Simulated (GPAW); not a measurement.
# Charge redistribution in MgSiP₂

MgSiP₂ in the tetragonal space group I4̄2d, a = 5.750 Å and c = 10.244 Å. The map shows the electron density less that of free, spherical, neutral atoms set at the same places, in a plane through a P atom and its nearest Si neighbour. It comes from a density by PBE in GPAW (a 450 eV cutoff and 5 × 5 × 5 k-points). The cell and the atoms were relaxed with PBE first. Green marks more electrons than in the free atoms, pink fewer; grey discs hide the 0.65 Å about each nucleus in or near the plane.

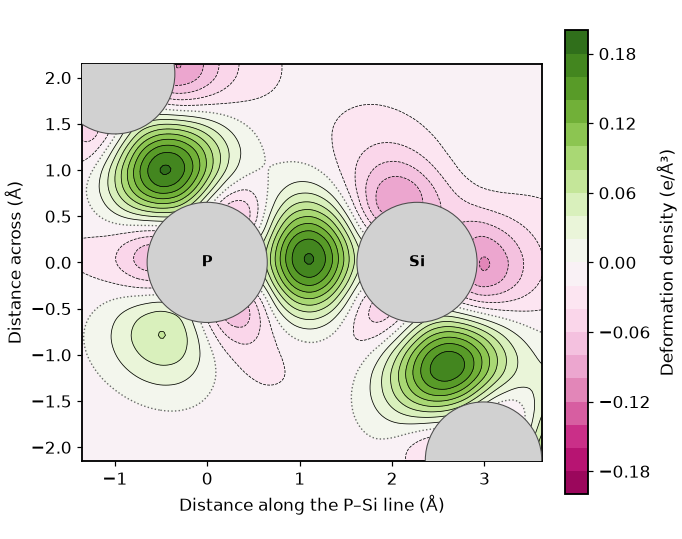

P and Si are 2.27 Å apart, and the deformation density between them is highest about halfway, at 0.194 e/Å³. This pile-up between the nuclei is the sign of a covalent bond. Summed over the region nearest to each atom, the charges are P −0.24 e, Si +0.15 e and Mg +0.32 e (positive: electrons lost). Charges counted in this way are much smaller than oxidation numbers.

Values given without a source come from calculations.

Cost of the run (GPAW, SCF and density, PBE, MgSiP2, 8 atoms, k-mesh 5×5×5, cutoff 450 eV): 19 s of wall time on 4 MPI ranks of Arm Neoverse V1, shared host.
